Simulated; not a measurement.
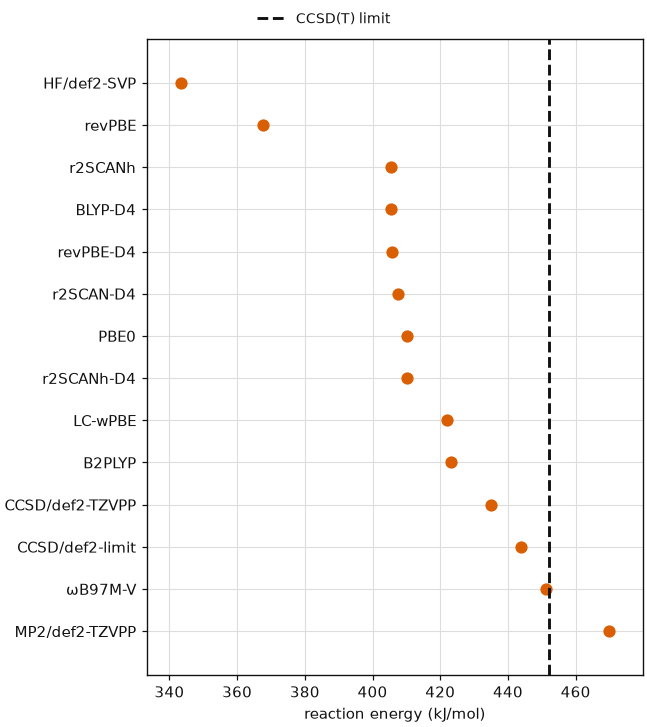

Electronic reaction energy of C₂H₉NO₃Si (CN(C)[Si](O)(O)O) → C₂H₆N (C[N]C) [doublet] + SiH₃O₃ (O[Si](O)O) [doublet] (SMILES in brackets) at several levels (functionals in def2-TZVPP unless a basis is named), isolated molecules at PBE0-D4 triple-zeta geometries, minima by their frequencies, no zero-point or thermal terms. The line is frozen-core CCSD(T) at the basis limit (MP2 extrapolated from triple and quadruple zeta, plus CCSD(T) less MP2 in a smaller set). B2PLYP holds a correlation term that converges slowly with the basis, so part of the distance to the limit is basis error. No dispersion term is added to revPBE, r2SCANh, PBE0, LC-wPBE and B2PLYP. The distance of HF/def2-SVP, CCSD/def2-TZVPP and MP2/def2-TZVPP to the limit includes basis error. The limit lies 8.6 kJ/mol from CCSD(T)/def2-TZVPP, so the line itself is uncertain by a part of that.

### Which level comes closest to the line (CCSD(T) limit), and which misses most?

Closest ωB97M-V (451.1 kJ/mol), against 452.2 kJ/mol; farthest HF/def2-SVP (343.4 kJ/mol).

### What do zero-point energy and temperature add?

Zero-point change −20.2 kJ/mol; at 298.15 K and 1 bar the CCSD(T) limit plus thermal terms gives an enthalpy of reaction of 435.9 and a free energy of 377.2 kJ/mol (harmonic PBE0-D4 modes, ideal gas).

Note: one conformer of each flexible molecule.
